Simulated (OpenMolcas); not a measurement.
# Run report: SiH2O, single-point calculation (part 1 of 3)

- system: SiH2O, SMILES O=[SiH2]
- method: HF/ANO-L-VTZP, UHF (OpenMolcas 26.06)

The geometry comes from this level: PBE0-D4/def2-TZVP.

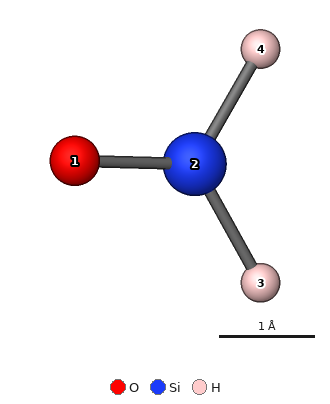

The structure as given in the input (ball-and-stick view, seen at a tilt; atoms are numbered from 1 in the order of the input). Bond lengths as drawn: H–Si 1.49 Å and O–Si 1.52 Å.

## The input
```
&GATEWAY
  Coord
  4
  bohr
  O     -0.53517044     0.78140175     2.77695254
  Si    -0.01266117     0.01851932     0.06595144
  H      0.83129052    -2.54357136    -0.71091497
  H     -0.28345892     1.74365030    -2.13217799
  Basis
  ANO-L-VTZP
  Group
  NoSym
  RICD

&SEWARD

&SCF
  UHF
  Scramble
  0.25
  PrOrbitals
  1 2
```

Machine: 1 thread of Intel Xeon (Granite Rapids), 64 GiB of memory available, shared host.

Command:
```bash
export MOLCAS_MEM=1860
pymolcas step1.input > step1.log
```

## Log
```
--- Start Module: gateway ---

                                              &GATEWAY

                       available to each process: 1.9 GB of memory, 1 thread

++    Symmetry information:
      ---------------------

                    Character Table for C1

                             E
                    a        1  x, y, xy, Rz, z, xz, Ry, yz, Rx, I
--

++    Basis set information:
      ----------------------

      Basis set label: O.ANO-L...4S3P2D1F.

      Electronic valence basis set:
      ------------------
      Associated Effective Charge   8.000000 au
      Associated Actual Charge      8.000000 au
      Nuclear Model: Point charge

      Shell  nPrim  nBasis  Cartesian Spherical Contaminant
         s      14       4        X
         p       9       3        X
         d       4       2                 X
         f       3       1                 X

      Basis set label: SI.ANO-L...5S4P2D1F.

      Electronic valence basis set:
      ------------------
      Associated Effective Charge  14.000000 au
      Associated Actual Charge     14.000000 au
      Nuclear Model: Point charge

      Shell  nPrim  nBasis  Cartesian Spherical Contaminant
         s      17       5        X
         p      12       4        X
         d       5       2                 X
         f       4       1                 X

      Basis set label: H.ANO-L...3S2P1D.

      Electronic valence basis set:
      ------------------
      Associated Effective Charge   1.000000 au
      Associated Actual Charge      1.000000 au
      Nuclear Model: Point charge

      Shell  nPrim  nBasis  Cartesian Spherical Contaminant
         s       8       3        X
         p       4       2        X
         d       3       1                 X
--

++    Molecular structure info:
      -------------------------

                    ************************************************
                    **** Cartesian Coordinates / bohr, angstrom ****
                    ************************************************

     Center  Label                x              y              z                     x              y              z
        1      O1              -0.535170       0.781402       2.776953             -0.283200       0.413500       1.469500
        2      SI2             -0.012661       0.018519       0.065951             -0.006700       0.009800       0.034900
        3      H3               0.831291      -2.543571      -0.710915              0.439900      -1.346000      -0.376200
        4      H4              -0.283459       1.743650      -2.132178             -0.150000       0.922700      -1.128300

                    ***************************************
                    *    InterNuclear Distances / bohr    *
                    ***************************************

               1 O1            2 SI2           3 H3            4 H4
    1 O1       0.000000
    2 SI2      2.864356        0.000000
    3 H3       5.008780        2.807149        0.000000
    4 H4       5.008876        2.807344        4.652196        0.000000

                    *******************************************
                    *    InterNuclear Distances / angstrom    *
                    *******************************************

               1 O1            2 SI2           3 H3            4 H4
    1 O1       0.000000
    2 SI2      1.515752        0.000000
    3 H3       2.650532        1.485479        0.000000
    4 H4       2.650583        1.485583        2.461836        0.000000

                    **************************************
                    *    Valence Bond Angles / degree    *
                    **************************************
                          Atom centers                 Phi
                      1 O1       2 SI2      3 H3       124.05
                      1 O1       2 SI2      4 H4       124.04
                      3 H3       2 SI2      4 H4       111.91
--

            Nuclear Potential Energy             52.48479002 au

--- Stop Module: gateway /rc=_RC_ALL_IS_WELL_ ---

--- Start Module: seward ---

                                              &SEWARD

                       available to each process: 1.9 GB of memory, 1 thread

               SEWARD will generate:
                  Multipole Moment integrals up to order  2
                  Kinetic Energy integrals
                  Nuclear Attraction integrals (point charge)
                  One-Electron Hamiltonian integrals
                  Velocity integrals
                  Orbital angular momentum around ( -0.1818   0.2655   0.9437 )
                  Velocity quadrupole around ( -0.1818   0.2655   0.9437 )
                  RI decomposed two-electron repulsion integrals stored Cholesky style
                   - acCD auxiliary basis
                   - CD Threshold:   1.00E-04

                   Integrals are discarded if absolute value <: 1.00E-14
                   Integral cutoff threshold is set to       <: 1.00E-16

            Nuclear Potential Energy             52.48479002 au

      Basis set specifications :
      Symmetry species         a
      Basis functions           92

--- Stop Module: seward /rc=_RC_ALL_IS_WELL_ ---
--- Module seward spent 1 second ---

--- Start Module: scf ---

                                                &SCF

                       available to each process: 1.9 GB of memory, 1 thread

++    Input section:
      --------------

      Header of the integral files:

      Cartesian coordinates in angstrom:
      -----------------------------------------------------
      No.  Label        X            Y            Z
      -----------------------------------------------------
       1   O1        -0.28320000   0.41350000   1.46950000
       2   SI2       -0.00670000   0.00980000   0.03490000
       3   H3         0.43990000  -1.34600000  -0.37620000
       4   H4        -0.15000000   0.92270000  -1.12830000
      -----------------------------------------------------
      Nuclear repulsion energy =   52.48479002
--

++    Orbital specifications:
      -----------------------

      Symmetry species               1
                                     a
      Frozen orbitals                0
      Occupied orbitals alpha       12
      Occupied orbitals beta        12
      Secondary orbitals alpha      80
      Secondary orbitals beta       80
      Deleted orbitals               0
      Total number of orbitals      92
      Number of basis functions     92
--

      Molecular charge                           0.000

++    Optimization specifications:
      ----------------------------

      SCF Algorithm: LK-RI/DF USCF
      LK screening threshold:                     4.50E-02
      Local-Exchange (LK) algorithm.
       - the density matrix is decomposed
      The actual AO density is used
      Number of density matrices in core                 5
      Maximum number of NDDO SCF iterations            400
      Maximum number of HF SCF iterations              400
      Threshold for SCF energy change             1.00E-09
      Threshold for density matrix                1.00E-04
      Threshold for Fock matrix                   1.50E-04
      Threshold for linear dependence             1.00E-09
      Threshold at which DIIS is turned on        1.50E-01
      Maximum depth in the DIIS procedure                5
      Maximum depth in the BFGS Hessian update          30
      Threshold at which QNR/C2DIIS is turned on  7.50E-02
      Threshold for Norm(delta) (QNR/C2DIIS)      1.00E-03
      All orbitals punched on: UHFORB
--

      Input vectors read from INPORB
      Orbital file label: *Guess orbitals
      Start orbitals are scrambled in order to introduce symmetry breaking

++ Convergence information
                               UHF SCF        iterations: Energy and convergence statistics

Iter     Tot. SCF        One-elec.       Two-elec.     Energy      Max Dij or  Max Fij      DNorm      TNorm      AccCon     Time
         Energy          Energy          Energy        Change      Delta Norm                                                in Sec.
   1  -364.542087185  -608.382736488   191.355859279   0.00E+00    4.28E-01*   1.76E-01*    6.68E+00   1.03E+02   None         0.
   2  -352.799047771  -571.602918987   166.319081193   1.17E+01*   4.17E-01*   4.90E-01*    1.93E+02   9.57E+01   EDIIS        0.
   3  -364.765243216  -608.343070239   191.093036999  -1.20E+01*   3.42E-01*   1.17E-01*    6.48E+00   1.03E+02   EDIIS        0.
   4  -364.917205839  -611.813955796   194.411959934  -1.52E-01*   8.62E-02*   5.87E-02*    6.50E+00   1.04E+02   EDIIS        0.
   5  -364.976079417  -609.679100219   192.218230779  -5.89E-02*   4.90E-02*   1.64E-02*    6.48E+00   1.03E+02   c2DIIS       0.
   6  -364.988658361  -610.398611792   192.925163407  -1.26E-02*   4.80E-02*   5.53E-03*    6.48E+00   1.04E+02   QNRc2DIIS    0.
   7  -364.989198569  -610.337104781   192.863116188  -5.40E-04*   1.07E-01*   4.80E-03*    6.48E+00   1.04E+02   QNRc2DIIS    0.
   8  -364.989731306  -610.369975969   192.895454639  -5.33E-04*   1.84E-02*   1.28E-03*    6.47E+00   1.04E+02   QNRc2DIIS    0.
   9  -364.989803570  -610.366109861   192.891516267  -7.23E-05*   1.87E-02*   8.57E-04*    6.47E+00   1.04E+02   QNRc2DIIS    0.
  10  -364.989835418  -610.368450166   192.893824724  -3.18E-05*   1.96E-03*   2.02E-04*    6.47E+00   1.04E+02   QNRc2DIIS    0.
  11  -364.989836468  -610.369271595   192.894645103  -1.05E-06*   3.78E-03*   1.59E-04*    6.47E+00   1.04E+02   QNRc2DIIS    0.
  12  -364.989837546  -610.369285039   192.894657469  -1.08E-06*   3.67E-04    3.28E-05     6.47E+00   1.04E+02   QNRc2DIIS    0.
  13  -364.989837574  -610.369505798   192.894878200  -2.76E-08*   4.51E-04    1.62E-05     6.47E+00   1.04E+02   QNRc2DIIS    0.
  14  -364.989837591  -610.369392069   192.894764455  -1.72E-08*   1.79E-04    1.18E-05     6.47E+00   1.04E+02   QNRc2DIIS    0.
  15  -364.989837595  -610.369407966   192.894780347  -3.96E-09*   8.09E-04    9.18E-06     6.47E+00   1.04E+02   QNRc2DIIS    0.
  16  -364.989837608  -610.369407191   192.894779559  -1.34E-08*   1.91E-04    4.33E-06     6.47E+00   1.04E+02   QNRc2DIIS    0.
  17  -364.989837610  -610.369427838   192.894800204  -1.29E-09*   7.03E-05    2.86E-06     6.47E+00   1.04E+02   QNRc2DIIS    0.
  18  -364.989837610  -610.369430406   192.894802772  -3.12E-10    5.29E-06    7.50E-07     6.47E+00   1.04E+02   QNRc2DIIS    0.

       Convergence after  18 Iterations
--

 *****************************************************************************************************************************
 *                                             SCF/KS-DFT Program, Final results                                             *
 *                                                       Final Results                                                       *
 *****************************************************************************************************************************

::    Total SCF energy                               -364.9898376101
      One-electron energy                            -610.3694304059
      Two-electron energy                             192.8948027722
      Nuclear repulsion energy                         52.4847900237
      Kinetic energy (interpolated)                   364.9028682490
      Virial theorem                                    1.0002383356
      Total spin, S(S+1)                                0.0000000000
      Total spin, S                                     0.0000000000
      Max non-diagonal density matrix element           0.0000021487
      Max non-diagonal Fock matrix element              0.0000001377

      All orbitals with orbital energies smaller than  E(LUMO)+0.5 are printed

++    Molecular orbitals:
      -------------------

      Title: UHF orbitals (alpha)

      Molecular orbitals for symmetry species 1: a

      Basis set list:
        1 O1     1s                 20 O1     3d1+               39 SI2    5px                58 SI2    4f3-               77 H3     3d1+
        2 O1     2s                 21 O1     4d1+               40 SI2    2py                59 SI2    4f2-               78 H3     3d2+
        3 O1     3s                 22 O1     3d2+               41 SI2    3py                60 SI2    4f1-               79 H4     1s
        4 O1     4s                 23 O1     4d2+               42 SI2    4py                61 SI2    4f0                80 H4     2s
        5 O1     2px                24 O1     4f3-               43 SI2    5py                62 SI2    4f1+               81 H4     3s
        6 O1     3px                25 O1     4f2-               44 SI2    2pz                63 SI2    4f2+               82 H4     2px
        7 O1     4px                26 O1     4f1-               45 SI2    3pz                64 SI2    4f3+               83 H4     3px
        8 O1     2py                27 O1     4f0                46 SI2    4pz                65 H3     1s                 84 H4     2py
        9 O1     3py                28 O1     4f1+               47 SI2    5pz                66 H3     2s                 85 H4     3py
       10 O1     4py                29 O1     4f2+               48 SI2    3d2-               67 H3     3s                 86 H4     2pz
       11 O1     2pz                30 O1     4f3+               49 SI2    4d2-               68 H3     2px                87 H4     3pz
       12 O1     3pz                31 SI2    1s                 50 SI2    3d1-               69 H3     3px                88 H4     3d2-
       13 O1     4pz                32 SI2    2s                 51 SI2    4d1-               70 H3     2py                89 H4     3d1-
       14 O1     3d2-               33 SI2    3s                 52 SI2    3d0                71 H3     3py                90 H4     3d0
       15 O1     4d2-               34 SI2    4s                 53 SI2    4d0                72 H3     2pz                91 H4     3d1+
       16 O1     3d1-               35 SI2    5s                 54 SI2    3d1+               73 H3     3pz                92 H4     3d2+
       17 O1     4d1-               36 SI2    2px                55 SI2    4d1+               74 H3     3d2-
       18 O1     3d0                37 SI2    3px                56 SI2    3d2+               75 H3     3d1-
       19 O1     4d0                38 SI2    4px                57 SI2    4d2+               76 H3     3d0

  Index Energy  Occupation Coefficients ...

    1  -68.8288    1.0000         31 SI2    1s     ( 1.000),

    2  -20.5101    1.0000          1 O1     1s     ( 1.000),

    3   -6.1772    1.0000         32 SI2    2s     ( 0.996),

    4   -4.2855    1.0000         36 SI2    2px    ( 0.953),

    5   -4.2813    1.0000         44 SI2    2pz    ( 0.943),

    6   -4.2812    1.0000         40 SI2    2py    (-0.920),

    7   -1.2468    1.0000          2 O1     2s     ( 0.826),

    8   -0.7029    1.0000         33 SI2    3s     ( 0.562),

    9   -0.5528    1.0000          8 O1     2py    ( 0.359),    41 SI2    3py    ( 0.383),    65 H3     1s     (-0.344),    79 H4     1s     ( 0.344),

   10   -0.5236    1.0000         11 O1     2pz    ( 0.761),

   11   -0.4553    1.0000          5 O1     2px    ( 0.759),

   12   -0.4444    1.0000          8 O1     2py    (-0.734),

   13    0.0182    0.0000         37 SI2    3px    ( 0.800),

   14    0.0414    0.0000         33 SI2    3s     (-1.537),    34 SI2    4s     (-0.802),    65 H3     1s     ( 0.907),    66 H3     2s     ( 1.084),
                                  79 H4     1s     ( 0.907),    80 H4     2s     ( 1.084),

   15    0.0639    0.0000          2 O1     2s     (-0.697),     3 O1     3s     (-0.826),    45 SI2    3pz    ( 1.026),    46 SI2    4pz    ( 1.053),

   16    0.0659    0.0000         41 SI2    3py    (-1.930),    65 H3     1s     (-2.439),    66 H3     2s     (-3.088),    79 H4     1s     ( 2.439),
                                  80 H4     2s     ( 3.088),

   17    0.1087    0.0000         48 SI2    3d2-   (-0.362),    56 SI2    3d2+   (-0.596),    57 SI2    4d2+   ( 0.391),

   18    0.1209    0.0000         38 SI2    4px    ( 0.779),    39 SI2    5px    ( 0.457),

   19    0.1420    0.0000         48 SI2    3d2-   ( 0.686),    49 SI2    4d2-   (-0.589),    56 SI2    3d2+   (-0.414),    57 SI2    4d2+   ( 0.355),

   20    0.1433    0.0000         41 SI2    3py    (-2.536),    42 SI2    4py    (-2.874),    65 H3     1s     (-2.732),    66 H3     2s     (-4.016),
                                  79 H4     1s     ( 2.732),    80 H4     2s     ( 4.015),

   21    0.1459    0.0000          2 O1     2s     (-1.621),     3 O1     3s     (-2.194),    45 SI2    3pz    ( 1.249),    46 SI2    4pz    ( 1.448),

   22    0.1888    0.0000          5 O1     2px    (-0.693),     6 O1     3px    (-0.586),    37 SI2    3px    ( 0.621),    54 SI2    3d1+   ( 0.867),
                                  55 SI2    4d1+   (-0.884),

   23    0.2400    0.0000          3 O1     3s     (-0.378),    32 SI2    2s     ( 0.245),    33 SI2    3s     ( 0.244),    46 SI2    4pz    ( 0.288),
                                  49 SI2    4d2-   (-0.299),    53 SI2    4d0    ( 0.465),    57 SI2    4d2+   (-0.440),    65 H3     1s     ( 0.243),
                                  70 H3     2py    (-0.247),    79 H4     1s     ( 0.242),    86 H4     2pz    (-0.294),
```

Cost: the OpenMolcas run behind this (4 atoms in its input) took 5.1 s on one thread of Intel Xeon 6975P-C (Granite Rapids). The machine was shared with other jobs.
